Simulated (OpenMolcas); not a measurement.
# singlet [PH2]+, step by step

Wanted: the energy (UHF/pcseg-0), then the energy (CASSCF(2,2)/pcseg-0), then the energy (CASPT2(2,2)/pcseg-0), then a single-point energy (SC-NEVPT2(2,2)/pcseg-0), then a single-point energy (MRCI(2,2)/pcseg-0) of singlet [PH2]+. 

Program for the calculation: OpenMolcas 26.06.

## Step 1: The molecule

[PH2]+: 3 atoms, total charge +1, spin state singlet. SMILES of the parent species: `[PH2]`. The coordinates come from a PBE0-D4/def2-TZVP relaxation. That shape belongs to the parent species and isn't relaxed for this state.

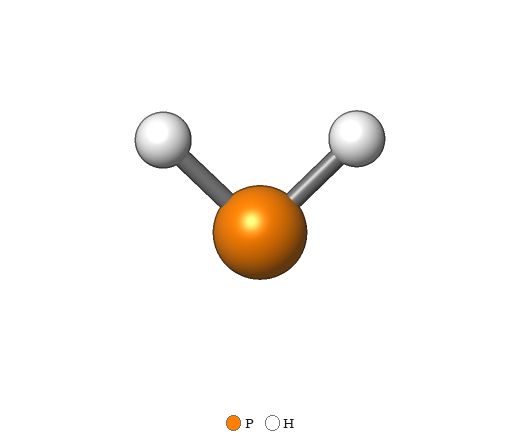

The structure, seen from a chosen angle (phosphorus orange, hydrogen white).

## Step 2: A single-point energy at UHF/pcseg-0 (run 1)

coord.xyz reads:

```xyz
3

P      0.525730    -0.309370     0.258210
H      0.114640     1.051490     0.176750
H     -0.640370    -0.742120    -0.434970
```

step1.inp reads:

```
>>> EXPORT MOLCAS_PRINT=2
&gateway
baslib
$CurrDir
coord
coord.xyz
basis
pcseg-0
group
NoSym
&seward
&scf
uhf
charge
1
scramble
0.25
prorbitals
1 1
```

The basis set pcseg-0 is read from a file made from the Basis Set Exchange's data (not shown).

Run with:

```bash
$ export MOLCAS_MEM=1860
$ pymolcas step1.inp > step1.log
```

Log:

```text
--- Start Module: gateway ---
[...]
--- Stop Module: gateway /rc=_RC_ALL_IS_WELL_ ---
--- Start Module: seward ---
[...]
      Basis functions           17
--- Stop Module: seward /rc=_RC_ALL_IS_WELL_ ---
--- Start Module: scf ---
[...]
       Convergence after  24 Iterations
[...]
::    Total SCF energy                               -341.0554615008
[...]
      Total spin, S                                     0.2972387550
[...]
      Total electronic charge=   16.000000
      Total            charge=    1.000000
[...]
      Dipole Moment (debye):
      Origin of the operator (angstrom)=    0.4775   -0.2810    0.2345
                   X= -1.4013E+00               Y=  8.2459E-01               Z= -6.8825E-01           Total=  1.7656E+00
      Center of Charge (angstrom)
[...]
--- Stop Module: scf /rc=_RC_ALL_IS_WELL_ ---
[...]
```

Wall time 1.8 s (1 thread of Arm Neoverse V2, shared host); peak memory 0.37 GiB.

## Step 3: A single-point energy at CASSCF(2,2)/pcseg-0 (run 2)

coord.xyz is that of step 2.

step2.input reads:

```
* H2P CASSCF

&GATEWAY
  BasLib=$CurrDir
  Coord=coord.xyz
  Basis=pcseg-0
  Group=NoSym

&SEWARD

&RASSCF
  FileOrb=$CurrDir/step1.UnaOrb
  Spin=1
  Nactel=2 0 0
  Inactive=7
  Ras2=2
  OrbListing=Nothing
```

The basis set pcseg-0 is read from a file made from the Basis Set Exchange's data (not shown).

Run with:

```bash
$ export MOLCAS_MEM=1860
$ pymolcas step2.input > step2.log
```

Log:

```text
--- Start Module: gateway ---
[...]
--- Stop Module: gateway /rc=_RC_ALL_IS_WELL_ ---
--- Start Module: seward ---
[...]
      Basis functions           17
--- Stop Module: seward /rc=_RC_ALL_IS_WELL_ ---
--- Start Module: rasscf ---
[...]
      Number of active orbitals                  2
[...]
      Spin quantum number                      0.0
[...]
      Active orbitals                            2
[...]
      Number of CSFs                             3
[...]
      Number of root(s) required                 1
[...]
      Convergence after 11 iterations
[...]
      printout of CI-coefficients larger than  0.05 for root  1
      energy=    -341.064479
      conf/sym  11     Coeff  Weight
             1  20   0.99052 0.98114
             3  02  -0.13733 0.01886
      Natural orbitals and occupation numbers for root  1
      sym 1:   1.962279   0.037721
      ************************************************************************************************************************
      *                                                    Final results                                                     *
[...]
::    RASSCF root number  1 Total energy:   -341.06447895
[...]
      Total electronic charge=   16.000000
      Total            charge=    1.000000
[...]
      Dipole Moment (debye):
      Origin of the operator (angstrom)=    0.4775   -0.2810    0.2345
                   X= -1.5552E+00               Y=  9.1518E-01               Z= -7.6385E-01           Total=  1.9595E+00
      Center of Charge (angstrom)
[...]
--- Stop Module: rasscf /rc=_RC_ALL_IS_WELL_ ---
[...]
```

Wall time 1.5 s (1 thread of Arm Neoverse V2, shared host); peak memory 0.37 GiB.

## Step 4: A single-point energy at CASPT2(2,2)/pcseg-0 (run 3)

coord.xyz is that of step 3.

step3.input reads:

```
* H2P CASPT2

&GATEWAY
 BasLib = $CurrDir
 Coord = coord.xyz
 Basis = pcseg-0
 Group = NoSym

&SEWARD

&RASSCF
 FileOrb = $CurrDir/step2.RasOrb
 Spin = 1
 Nactel = 2 0 0
 Inactive = 7
 Ras2 = 2
 OrbListing = Nothing

&CASPT2
 Imaginary = 0.1
 Frozen = 5
```

The basis set pcseg-0 is read from a file made from the Basis Set Exchange's data (not shown).

Run with:

```bash
$ export MOLCAS_MEM=1860
$ pymolcas step3.input > step3.log
```

Log:

```text
--- Start Module: gateway ---
[...]
--- Stop Module: gateway /rc=_RC_ALL_IS_WELL_ ---
[...]
      Basis functions           17
[...]
--- Start Module: rasscf ---
[...]
      Number of active orbitals                  2
[...]
      Spin quantum number                      0.0
[...]
      Active orbitals                            2
[...]
      Number of CSFs                             3
[...]
      Number of root(s) required                 1
[...]
      Convergence after  4 iterations
[...]
      printout of CI-coefficients larger than  0.05 for root  1
      energy=    -341.064479
      conf/sym  11     Coeff  Weight
             1  20   0.99052 0.98114
             3  02  -0.13733 0.01886
      Natural orbitals and occupation numbers for root  1
      sym 1:   1.962279   0.037721
      ************************************************************************************************************************
      *                                                    Final results                                                     *
[...]
::    RASSCF root number  1 Total energy:   -341.06447895
[...]
      Total electronic charge=   16.000000
      Total            charge=    1.000000
[...]
      Dipole Moment (debye):
      Origin of the operator (angstrom)=    0.4775   -0.2810    0.2345
                   X= -1.5552E+00               Y=  9.1518E-01               Z= -7.6385E-01           Total=  1.9595E+00
      Center of Charge (angstrom)
[...]
--- Stop Module: rasscf /rc=_RC_ALL_IS_WELL_ ---
--- Start Module: caspt2 ---
[...]
 ###    WARNING: User changed nr of frozen orbitals.                         ###
 ###############################################################################
[...]
      E2 (Variational):          -0.0424409025
      Total energy:            -341.1069198525
[...]
      Reference weight:           0.98023
[...]
::    CASPT2 Root  1     Total energy:   -341.10691985
[...]
--- Stop Module: caspt2 /rc=_RC_ALL_IS_WELL_ ---
[...]
```

It took 1.5 s on 1 thread of Arm Neoverse V2, shared host; peak memory 0.37 GiB.

## Step 5: The energy at SC-NEVPT2(2,2)/pcseg-0 (run 4)

coord.xyz is that of step 4.

step4.inp reads:

```
&gateway
 baslib
 $CurrDir
 coord
 coord.xyz
 basis
 pcseg-0
 group
 NoSym

&seward

&rasscf
 fileorb
 $CurrDir/step2.RasOrb
 spin
 1
 nactel
 2 0 0
 inactive
 7
 ras2
 2
 orblisting
 Nothing

&caspt2
 sc-nevpt2
 frozen
 5
```

The basis set pcseg-0 is read from a file made from the Basis Set Exchange's data (not shown).

Run with:

```bash
$ export MOLCAS_MEM=1860
$ pymolcas step4.inp > step4.log
```

Log:

```text
--- Start Module: gateway ---
[...]
--- Stop Module: gateway /rc=_RC_ALL_IS_WELL_ ---
[...]
      Basis functions           17
[...]
--- Start Module: rasscf ---
[...]
      Number of active orbitals                  2
[...]
      Spin quantum number                      0.0
[...]
      Active orbitals                            2
[...]
      Number of CSFs                             3
[...]
      Number of root(s) required                 1
[...]
      Convergence after  4 iterations
[...]
      printout of CI-coefficients larger than  0.05 for root  1
      energy=    -341.064479
      conf/sym  11     Coeff  Weight
             1  20   0.99052 0.98114
             3  02  -0.13733 0.01886
      Natural orbitals and occupation numbers for root  1
      sym 1:   1.962279   0.037721
      ************************************************************************************************************************
      *                                                    Final results                                                     *
[...]
::    RASSCF root number  1 Total energy:   -341.06447895
[...]
      Total electronic charge=   16.000000
      Total            charge=    1.000000
[...]
      Dipole Moment (debye):
      Origin of the operator (angstrom)=    0.4775   -0.2810    0.2345
                   X= -1.5552E+00               Y=  9.1518E-01               Z= -7.6385E-01           Total=  1.9595E+00
      Center of Charge (angstrom)
[...]
--- Stop Module: rasscf /rc=_RC_ALL_IS_WELL_ ---
--- Start Module: caspt2 ---
[...]
 ###    WARNING: User changed nr of frozen orbitals.                         ###
 ###############################################################################
[...]
      E2 (Variational):          -0.0407037522
[...]
      E2 (Variational):          -0.0407036956
      Total energy:            -341.1051826457
[...]
      Reference weight:           0.98212
[...]
::    SC-NEVPT2 Root  1     Total energy:   -341.10518265
[...]
--- Stop Module: caspt2 /rc=_RC_ALL_IS_WELL_ ---
[...]
```

Wall time 1.5 s (1 thread of Arm Neoverse V2, shared host); peak memory 0.37 GiB.

## Step 6: The energy at MRCI(2,2)/pcseg-0 (run 5)

coord.xyz is that of step 5.

step5.inp reads:

```
* H2P MRCI
&GATEWAY
BasLib
$CurrDir
Coord
coord.xyz
Basis
pcseg-0
Group
NoSym
&SEWARD
&RASSCF
FileOrb
$CurrDir/step2.RasOrb
Spin
1
Nactel
2 0 0
Inactive
7
Ras2
2
OrbListing
Nothing
&MOTRA
LumOrb
Frozen
5
&GUGA
Electrons
6
Spin
1
Inactive
2
Active
2
CIAll
1
&MRCI
SDCI
```

The basis set pcseg-0 is read from a file made from the Basis Set Exchange's data (not shown).

Run with:

```bash
$ export MOLCAS_MEM=1860
$ pymolcas step5.inp > step5.log
```

Log:

```text
--- Start Module: gateway ---
[...]
--- Stop Module: gateway /rc=_RC_ALL_IS_WELL_ ---
[...]
      Basis functions           17
[...]
      Number of active orbitals                  2
[...]
      Spin quantum number                      0.0
[...]
      Active orbitals                            2
[...]
      Number of CSFs                             3
[...]
      Number of root(s) required                 1
[...]
      Convergence after  4 iterations
[...]
      printout of CI-coefficients larger than  0.05 for root  1
      energy=    -341.064479
      conf/sym  11     Coeff  Weight
             1  20   0.99052 0.98114
             3  02  -0.13733 0.01886
      Natural orbitals and occupation numbers for root  1
      sym 1:   1.962279   0.037721
      ************************************************************************************************************************
      *                                                    Final results                                                     *
[...]
::    RASSCF root number  1 Total energy:   -341.06447895
[...]
      Dipole Moment (debye):
      Origin of the operator (angstrom)=    0.4775   -0.2810    0.2345
                   X= -1.5552E+00               Y=  9.1518E-01               Z= -7.6385E-01           Total=  1.9595E+00
      Center of Charge (angstrom)
[...]
      *** WARNING: Default frozen orbitals is overwritten by user input.
      *** Default values:   5
[...]
--- Start Module: guga ---
[...]
--- Stop Module: guga /rc=_RC_ALL_IS_WELL_ ---
--- Start Module: mrci ---
[...]
       (But an ACPF correction will be computed)
       USE THE DEFAULT ACPF G-VALUE GFAC=  0.33333333333333331
[...]
                      CI ENERGY:  -341.12144115
[...]
                ACPF CORRECTION:    -0.00150930
[...]
      Total electronic charge=   16.000000
      Total            charge=    1.000000
[...]
     ACPF CORRECTION:     -0.00150930
[...]
  CI State   1     Total energy:   -341.12144115     QDav:     -0.00229434     QACPF:     -0.00150930
[...]
--- Stop Module: mrci /rc=_RC_ALL_IS_WELL_ ---
[...]
```

It took 1.5 s on 1 thread of Arm Neoverse V2, shared host; peak memory 0.37 GiB.

## Step 7: What came out

```
                                   quantity          value
           run 1, UHF/pcseg-0: total energy  -341.05546 Eh
            run 1, UHF/pcseg-0: HOMO energy      -20.14 eV
            run 1, UHF/pcseg-0: LUMO energy       -8.54 eV
          run 1, UHF/pcseg-0: HOMO–LUMO gap       11.60 eV
                   run 1, UHF/pcseg-0: ⟨S²⟩          0.386
   run 2, CASSCF(2,2)/pcseg-0: total energy  -341.06448 Eh
   run 3, CASPT2(2,2)/pcseg-0: total energy  -341.10692 Eh
run 4, SC-NEVPT2(2,2)/pcseg-0: total energy  -341.10518 Eh
     run 5, MRCI(2,2)/pcseg-0: total energy  -341.12144 Eh
```

What this shows: ⟨S²⟩ (run 1, UHF/pcseg-0) is 0.39 where a pure singlet has 0.00: the reference is spin-contaminated. Mulliken charges (run 1, UHF/pcseg-0) run from +0.17 on H2 to +0.67 on P1. Mulliken charges (run 4, SC-NEVPT2(2,2)/pcseg-0) of the CASSCF density run from +0.15 on H2 to +0.69 on P1.
